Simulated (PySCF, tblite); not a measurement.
# C₃H₉NSeSi₂: geometry, infrared bands and NMR shifts

Aim: predict the infrared bands and NMR shifts of C₃H₉NSeSi₂ (`C=N[C@@H]1C[Si@H]1[Se][SiH3]`).

Computed with tblite 0.8.0 and PySCF 2.14.0, with density-fitted response routines of our own, on a single molecule in the gas phase. Atoms count from 0, in the outputs and in this text.

### Step 1. The starting structure

16 atoms, charge 0, multiplicity 1; geometry from: force field or distance geometry start.

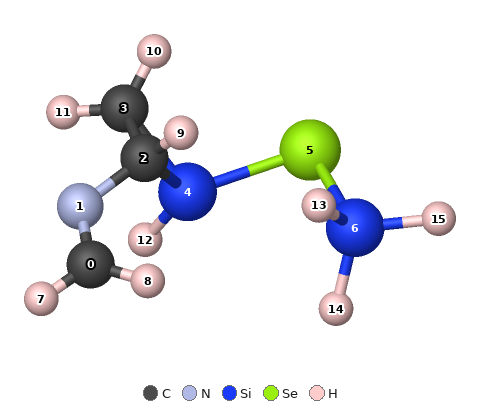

The starting geometry (carbon dark grey, nitrogen light blue, silicon blue, selenium green, hydrogen pink), atoms numbered.

### Step 2. Geometry optimisation with GFN2-xTB

The job: settings as JSON, then the geometry in Å.

```
{"job": {"kind": "relax", "xc": "GFN2-xTB", "basis": "xTB"}, "charge": 0, "multiplicity": 1}
C     -2.319200    -0.788400    -1.099200
N     -1.861100    -1.002600     0.066400
C     -0.432900    -0.922800     0.352200
C     -0.142200    -0.826100     1.787400
Si     0.103100     0.807600     0.888500
Se     2.327000     1.217100     0.621900
Si     2.088700     1.214400    -1.646900
H     -3.389400    -0.854600    -1.266700
H     -1.668500    -0.525100    -1.924300
H      0.234400    -1.556500    -0.252300
H      0.800800    -1.336000     2.091000
H     -1.027900    -0.857800     2.471900
H     -0.826200     1.799700     1.463000
H      1.595700    -0.102000    -2.085400
H      1.124700     2.262000    -2.034800
H      3.385400     1.479900    -2.263300
```

Command:

```bash
$ OMP_NUM_THREADS=1 python probes_run.py task.json out
```

One launch serves the whole session: the jobs run in the order shown.

What it wrote:

```text
step      E/eV     max force
  0    -558.29550    2.783
  1    -558.45726    0.773
  2    -558.50399    0.731
  3    -558.55214    0.687
  4    -558.58627    0.576
  5    -558.62247    0.596
  6    -558.65506    0.494
  7    -558.68238    0.507
  8    -558.70499    0.467
  9    -558.72172    0.348
 10    -558.73548    0.257
 11    -558.74785    0.290
 12    -558.75852    0.307
 13    -558.76675    0.230
 14    -558.77214    0.217
 15    -558.77614    0.134
 16    -558.78018    0.161
 17    -558.78389    0.146
 18    -558.78722    0.195
 19    -558.79057    0.161
 20    -558.79398    0.151
 21    -558.79748    0.161
 22    -558.80174    0.225
 23    -558.80751    0.302
 24    -558.81490    0.298
 25    -558.82363    0.314
 26    -558.83288    0.232
 27    -558.84014    0.227
 28    -558.84452    0.178
 29    -558.84743    0.183
 30    -558.84926    0.118
 31    -558.84938    0.369
 32    -558.85201    0.132
 33    -558.85363    0.113
 34    -558.85642    0.141
 35    -558.85799    0.129
 36    -558.85897    0.060
 37    -558.85946    0.058
 38    -558.85997    0.048
 39    -558.86056    0.069
 40    -558.86109    0.063
 41    -558.86147    0.059
 42    -558.86176    0.051
 43    -558.86204    0.037
 44    -558.86232    0.045
 45    -558.86256    0.034
 46    -558.86279    0.041
 47    -558.86305    0.039
 48    -558.86337    0.052
 49    -558.86371    0.057
 50    -558.86402    0.039
 51    -558.86428    0.046
 52    -558.86452    0.037
 53    -558.86476    0.041
 54    -558.86499    0.032
 55    -558.86517    0.035
 56    -558.86530    0.026
 57    -558.86543    0.031
 58    -558.86558    0.031
 59    -558.86576    0.037
 60    -558.86595    0.039
 61    -558.86614    0.034
 62    -558.86632    0.038
 63    -558.86647    0.030
 64    -558.86656    0.027
 65    -558.86663    0.025
 66    -558.86671    0.025
 67    -558.86682    0.027
 68    -558.86694    0.027
 69    -558.86706    0.023
 70    -558.86713    0.018
 71    -558.86717    0.017
 72    -558.86722    0.023
 73    -558.86729    0.029
 74    -558.86738    0.023
 75    -558.86746    0.023
 76    -558.86755    0.029
 77    -558.86765    0.031
 78    -558.86778    0.041
 79    -558.86792    0.030
 80    -558.86801    0.023
 81    -558.86806    0.016
 82    -558.86811    0.021
 83    -558.86816    0.023
 84    -558.86822    0.022
 85    -558.86827    0.025
 86    -558.86834    0.023
 87    -558.86843    0.039
 88    -558.86855    0.046
 89    -558.86867    0.032
 90    -558.86874    0.024
 91    -558.86879    0.021
 92    -558.86885    0.027
 93    -558.86894    0.037
 94    -558.86902    0.029
 95    -558.86907    0.017
 96    -558.86910    0.016
 97    -558.86914    0.015
 98    -558.86917    0.012
 99    -558.86920    0.011
100    -558.86921    0.010
101    -558.86923    0.010
102    -558.86925    0.011
103    -558.86927    0.014
104    -558.86929    0.012
105    -558.86930    0.012
106    -558.86931    0.010
```

Step by step: (not every step is listed)

```csv
step,energy from step 0 (eV),largest force (eV/Å)
0,0.0000,2.7828
1,-0.1618,0.7729
2,-0.2085,0.7307
3,-0.2566,0.6868
4,-0.2908,0.5759
5,-0.3270,0.5960
6,-0.3596,0.4938
7,-0.3869,0.5069
8,-0.4095,0.4674
17,-0.4884,0.1458
26,-0.5374,0.2319
35,-0.5625,0.1289
44,-0.5668,0.0453
53,-0.5693,0.0409
62,-0.5708,0.0377
71,-0.5717,0.0171
80,-0.5725,0.0226
89,-0.5732,0.0316
98,-0.5737,0.0121
101,-0.5737,0.0102
102,-0.5738,0.0107
103,-0.5738,0.0139
104,-0.5738,0.0121
105,-0.5738,0.0116
106,-0.5738,0.0102
```

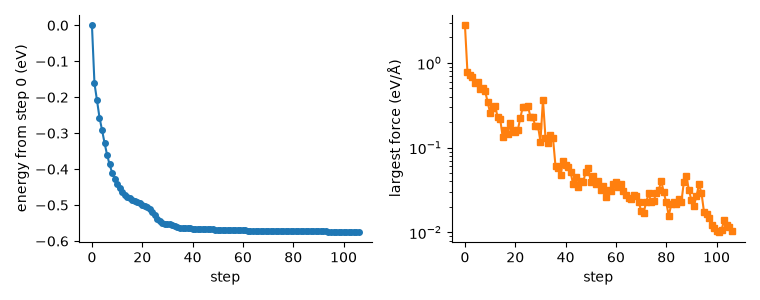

Energy and largest force along the relaxation.

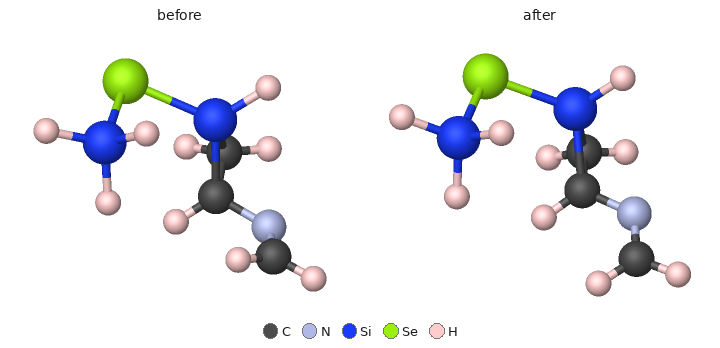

Before and after, at one scale.

Distances of close pairs at the start and the end, largest changes first:

| bond | before (Å) | after (Å) | change (Å) |
| --- | --- | --- | --- |
| N1–C2 | 1.459 | 1.382 | -0.077 |
| C2–C3 | 1.468 | 1.535 | +0.067 |
| C3–H11 | 1.120 | 1.080 | -0.040 |
| C3–H10 | 1.114 | 1.081 | -0.033 |
| C2–Si4 | 1.889 | 1.920 | +0.031 |
| Si4–H12 | 1.476 | 1.449 | -0.027 |
| Si6–H14 | 1.476 | 1.459 | -0.017 |
| Se5–Si6 | 2.281 | 2.297 | +0.016 |

The final coordinates are the input of the step that follows.

### Step 3. Infrared spectrum with GFN2-xTB

The job: settings as JSON, then the geometry in Å.

```
{"job": {"kind": "ir", "xc": "GFN2-xTB", "basis": "xTB"}, "charge": 0, "multiplicity": 1}
C     -2.415002    -0.944412    -1.033585
N     -1.926662    -0.646520     0.089388
C     -0.569196    -0.733932     0.331281
C     -0.159716    -0.900505     1.801140
Si     0.188325     0.823952     1.160360
Se     2.319641     1.347557     0.559079
Si     2.215845     1.299968    -1.735144
H     -3.476271    -0.822839    -1.181478
H     -1.826175    -1.316284    -1.879776
H      0.031913    -1.280437    -0.404532
H      0.648578    -1.596186     1.978224
H     -0.992022    -1.051931     2.472092
H     -0.668987     1.951319     1.466707
H      1.854925    -0.050577    -2.152699
H      1.205117     2.264948    -2.153354
H      3.562086     1.664823    -2.148155
```

What it wrote:

```text
mode    cm-1     km/mol
  1     -21.5      1.42
  2      43.5      1.15
  3      57.7      0.75
  4      99.1      2.81
  5     116.0      6.95
  6     138.3      4.78
  7     193.5      5.70
  8     294.7      6.21
  9     343.6     58.32
 10     355.7     11.78
 11     428.1     16.45
 12     446.8     25.58
 13     509.6     29.39
 14     526.8     15.55
 15     560.5    248.14
 16     612.7     33.68
 17     718.0     76.60
 18     741.3    434.31
 19     745.2     44.39
 20     748.2    315.39
 21     766.9    159.62
 22     772.1     35.27
 23     907.2     35.13
 24     918.1     16.77
 25     941.7     30.51
 26    1039.7      9.22
 27    1070.5      4.47
 28    1115.5     41.21
 29    1224.6     61.39
 30    1293.2      6.08
 31    1402.2      5.09
 32    1424.0     21.29
 33    1688.4     39.13
 34    2295.2    215.75
 35    2299.0    152.73
 36    2338.4    191.62
 37    2358.2    257.13
 38    2849.6     36.43
 39    2870.4    148.17
 40    3059.7      5.58
 41    3087.8     22.91
 42    3088.5     18.78
```

The strongest bands and the atoms that carry them (share of the mass-weighted mode):

```
cm⁻¹  km/mol                         atoms
 560   248.1                      H12 89 %
 741   434.3            H15 36 %, H14 33 %
 748   315.4  H15 38 %, H13 31 %, H14 10 %
 767   159.6            H13 52 %, H14 40 %
2295   215.8                      H13 90 %
2299   152.7                      H14 90 %
2338   191.6                      H15 96 %
2358   257.1                      H12 96 %
```

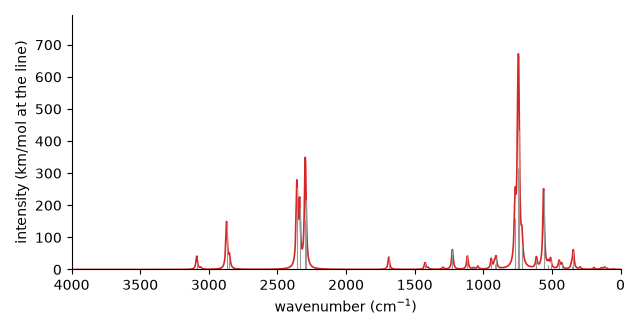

The infrared spectrum from these modes, unscaled. Lines are broadened to a width of 14 cm⁻¹ (Lorentzian).

### Step 4. Nuclear shieldings: PBE0/pcSseg-1

Settings changed since step 3:

```diff
@@ -1,2 +1,2 @@
-{"job": {"kind": "ir", "xc": "GFN2-xTB", "basis": "xTB"}, "charge": 0, "multiplicity": 1}
+{"job": {"kind": "nmr", "xc": "PBE0", "basis": "pcSseg-1"}, "charge": 0, "multiplicity": 1}
 C     -2.415002    -0.944412    -1.033585
```

With the program's defaults for keys left out, this is: GIAO PBE0/pcSseg-1 NMR shielding, non-relativistic, gas phase.

What it wrote:

```text
coarse grid: 63064 points
cycle   1  E = -3153.9154689662  dE = -2.488e-01  |g| = 7.461e-01  |ddm| = 3.849e+00
cycle   2  E = -3153.8782840081  dE =  3.718e-02  |g| = 6.423e-01  |ddm| = 1.064e+00
cycle   3  E = -3153.9475100030  dE = -6.923e-02  |g| = 2.875e-01  |ddm| = 8.906e-01
cycle   4  E = -3153.9672761377  dE = -1.977e-02  |g| = 6.793e-02  |ddm| = 2.919e-01
cycle   5  E = -3153.9682215593  dE = -9.454e-04  |g| = 2.178e-02  |ddm| = 7.118e-02
cycle   6  E = -3153.9683368935  dE = -1.153e-04  |g| = 3.836e-03  |ddm| = 2.289e-02
cycle   7  E = -3153.9683400655  dE = -3.172e-06  |g| = 1.637e-03  |ddm| = 5.259e-03
final grid: 129896 points
cycle   8  E = -3153.9683450802  dE =  4.241e-07  |g| = 2.168e-03  |ddm| = 4.187e-03
cycle   9  E = -3153.9683439922  dE =  1.088e-06  |g| = 3.036e-03  |ddm| = 4.794e-03
cycle  10  E = -3153.9683461503  dE = -2.158e-06  |g| = 1.929e-04  |ddm| = 2.878e-03
cycle  11  E = -3153.9683461612  dE = -1.091e-08  |g| = 3.394e-05  |ddm| = 2.536e-04
cycle  12  E = -3153.9683461614  dE = -2.119e-10  |g| = 1.069e-05  |ddm| = 3.247e-05
converged SCF energy = -3153.9683461614

GIAO shielding tensors (ppm)
atom      isotropic    diamagn.    paramagn.     s11        s22        s33       span
  0 C       38.554     255.213    -216.660    -63.444     58.156    120.949    184.393
  1 N     -142.170     326.991    -469.161   -499.246   -182.704    255.440    754.686
  2 C      133.385     255.300    -121.916     88.924    112.298    198.932    110.009
  3 C      166.493     256.632     -90.139    145.098    166.718    187.665     42.567
  4 Si     438.190     881.691    -443.501    314.906    356.269    643.395    328.489
  5 Se    2385.501    3003.853    -618.352   2214.213   2272.851   2669.439    455.226
  6 Si     410.400     880.023    -469.622    377.831    401.164    452.206     74.375
  7 H       24.841      29.067      -4.226     23.101     23.665     27.758      4.657
  8 H       23.901      32.211      -8.310     20.304     24.169     27.231      6.927
  9 H       27.778      35.267      -7.489     24.777     27.635     30.923      6.145
 10 H       29.968      31.429      -1.462     25.264     27.480     37.160     11.895
 11 H       29.892      30.746      -0.854     25.062     25.753     38.860     13.798
 12 H       27.588      29.728      -2.140     20.853     25.500     36.411     15.558
 13 H       26.975      30.640      -3.665     22.133     25.966     32.825     10.693
 14 H       26.934      29.600      -2.666     22.796     24.682     33.324     10.529
 15 H       27.057      28.548      -1.492     22.485     24.481     34.203     11.718
```

It took 82 s on 1 thread of Arm Neoverse N1, shared host; peak memory 1 GiB.

The references, computed at this level on geometries of the same kind, shield at (ppm): 1H TMS 31.72, 13C TMS 186.9, 29Si TMS 349.2, 15N NH3 267.7, 77Se Me2Se 1758. Their shielding less the atom's gives the shift. The references are single molecules in the gas phase, so shifts against H2O, NH3, PH3, H3PO4 or CFCl3 are not on the usual liquid scales and can be off by tens of ppm. Atoms listed in one row are averaged.

| atoms | environment | σ (ppm) | δ (ppm) |
| --- | --- | --- | --- |
| C0 | C=N carbon | 38.6 | 148.4 |
| C2 | three-membered-ring carbon | 133.4 | 53.5 |
| C3 | three-membered-ring carbon | 166.5 | 20.4 |
| H8 | hydrogen on a C=N carbon | 23.90 | 7.82 |
| H7 | hydrogen on a C=N carbon | 24.84 | 6.88 |
| H13, H14, H15 | hydrogen on a silicon bonded to Se | 26.99 | 4.73 |
| H12 | hydrogen on a silicon bonded to 2 C, Se, in a 3-membered ring | 27.59 | 4.13 |
| H9 | hydrogen on a three-membered-ring carbon | 27.78 | 3.94 |
| H11 | hydrogen on a three-membered-ring carbon | 29.89 | 1.83 |
| H10 | hydrogen on a three-membered-ring carbon | 29.97 | 1.75 |
| N1 | imine nitrogen | -142.2 | 409.9 |
| Si6 | silicon bonded to Se, 3 H | 410.4 | -61.2 |
| Si4 | silicon bonded to 2 C, Se, H, in a 3-membered ring | 438.2 | -89.0 |
| Se5 | selenium bonded to 2 Si | 2386 | -627 |

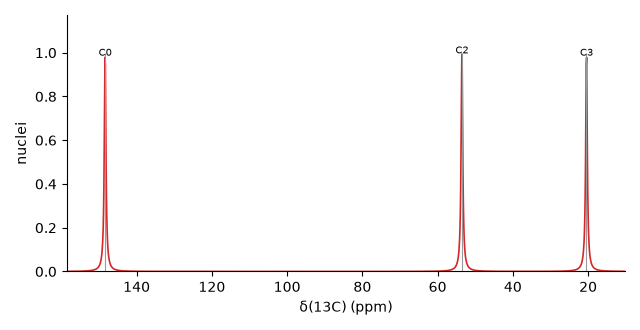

13C lines at the computed shifts, without couplings. Lines are broadened to a width of 0.51 ppm (Lorentzian).

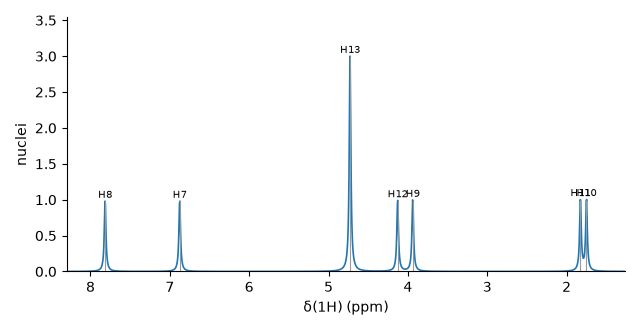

1H lines at the computed shifts, without couplings. Lines are broadened to a width of 0.02 ppm (Lorentzian).

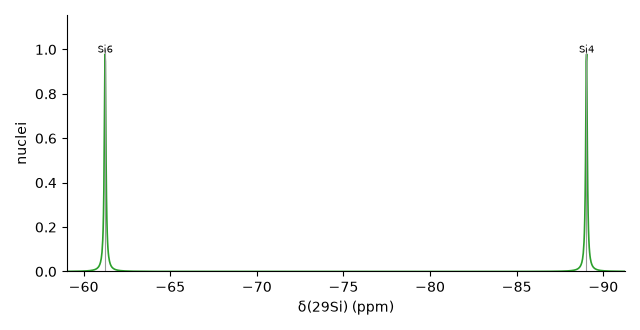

29Si lines at the computed shifts, without couplings. Lines are broadened to a width of 0.11 ppm (Lorentzian).

Charges from the same density, by scheme (e):

| atoms | Mulliken | IAO | Hirshfeld | ESP fit |
| --- | --- | --- | --- | --- |
| C0 | -0.02 | -0.16 | -0.02 | 0.03 |
| N1 | -0.35 | -0.24 | -0.14 | -0.49 |
| C2 | -0.25 | -0.23 | -0.07 | 0.29 |
| C3 | -0.38 | -0.52 | -0.16 | -0.35 |
| Si4 | 0.65 | 0.64 | 0.28 | 0.20 |
| Se5 | -0.60 | -0.32 | -0.13 | -0.25 |
| Si6 | 0.51 | 0.50 | 0.29 | 0.16 |

Hirshfeld charges:

C0 -0.02; N1 -0.14; C2 -0.07; C3 -0.16; Si4 0.28; Se5 -0.13; Si6 0.29; H7 0.05; H8 0.04; H9 0.03; H10 0.05; H11 0.05; H12 -0.05; H13 -0.07; H14 -0.07; H15 -0.06

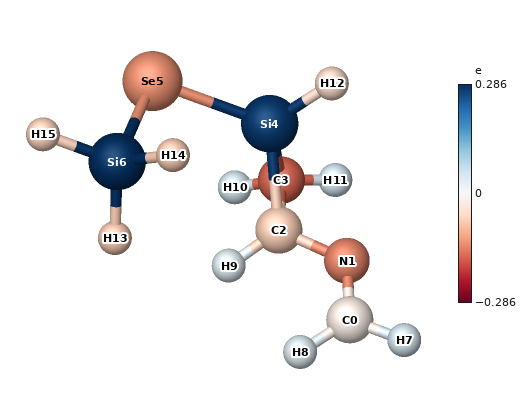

Hirshfeld charges, as colours on the atoms.

Mayer bond orders: C0–N1 1.90, N1–C2 1.06, C2–C3 0.87, C3–Si4 0.96, Si4–Se5 0.98, Se5–Si6 0.92, Si4–C2 0.82.

Ring of atoms C2, C3, Si4: NICS(0) -24.5, NICS(1) -6.4, NICS(1)zz -15.1 ppm (means of both faces; NICS(1) differs between them: -7.6 and -5.2).

In rings of three or four atoms NICS is ruled by the nearby σ bonds, so it says little on aromaticity.

Orbitals, density, ELF and potential are computed afterwards from the orbital file.

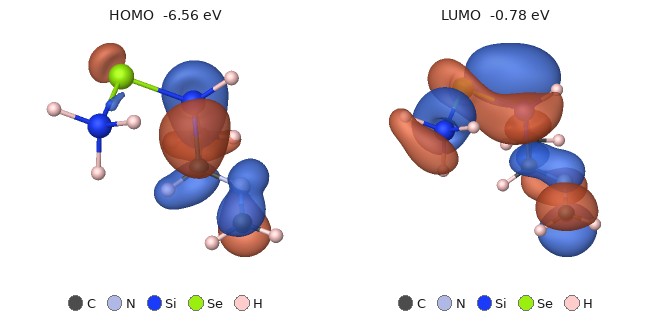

PBE0/pcSseg-1 orbitals near the gap, drawn at the value that encloses 70 % of each; the two colours are the two signs.

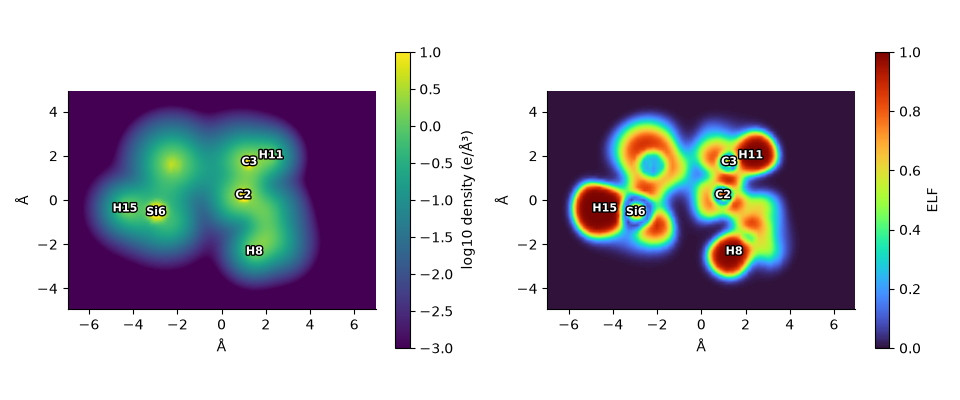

Density (left) and ELF (right) in a plane through or near 6 of the atoms.

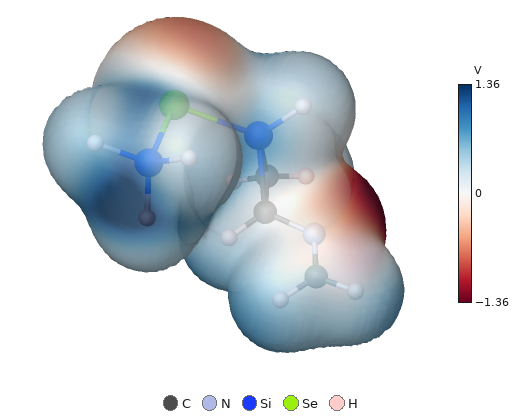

Electrostatic potential on the surface of density 0.002 e/bohr³; red is low, blue high. It runs from -1.36 V near N1 to 1.29 V near H14.

### Step 5. What came out

| quantity | value |
| --- | --- |
| strongest single infrared mode (GFN2-xTB) | 741 cm⁻¹, 434 km/mol |
| zero-point energy (GFN2-xTB) | 66.5 kcal/mol |
| 13C shifts against TMS (PBE0/pcSseg-1) | 148.4, 53.5, 20.4 ppm |
| 1H shifts against TMS (PBE0/pcSseg-1, means over atoms taken as alike) | 7.82, 6.88, 4.73, 4.13, 3.94, 1.83, 1.75 ppm |
| 15N shifts against NH3 (PBE0/pcSseg-1) | 409.9 ppm |
| 29Si shifts against TMS (PBE0/pcSseg-1) | -61.2, -89.0 ppm |
| 77Se shifts against Me2Se (PBE0/pcSseg-1) | -627 ppm |
| surface potential, least and greatest | -1.36 V and 1.29 V |

What this shows: The optimisation took 106 steps and gained 0.574 eV; among the close pairs (by a distance rule), N1–C2 changed most, from 1.459 to 1.382 Å. The lowest mode is imaginary (22i cm⁻¹), so the xTB geometry is not a minimum. GFN2-xTB is a fitted tight-binding method: band positions and strengths are rough. Its intensities can rank the bands wrongly. At PBE0/pcSseg-1: The largest span, 755 ppm, is at N1, where the paramagnetic term is -469 ppm. At PBE0/pcSseg-1, counted by nearest atom on the grid, the HOMO lies on Si4 23 %; C2 22 %, the LUMO on Si4 20 %; C0 12 %. Spin-orbit coupling is left out, which matters for shieldings and couplings at and beside the heavy atoms.
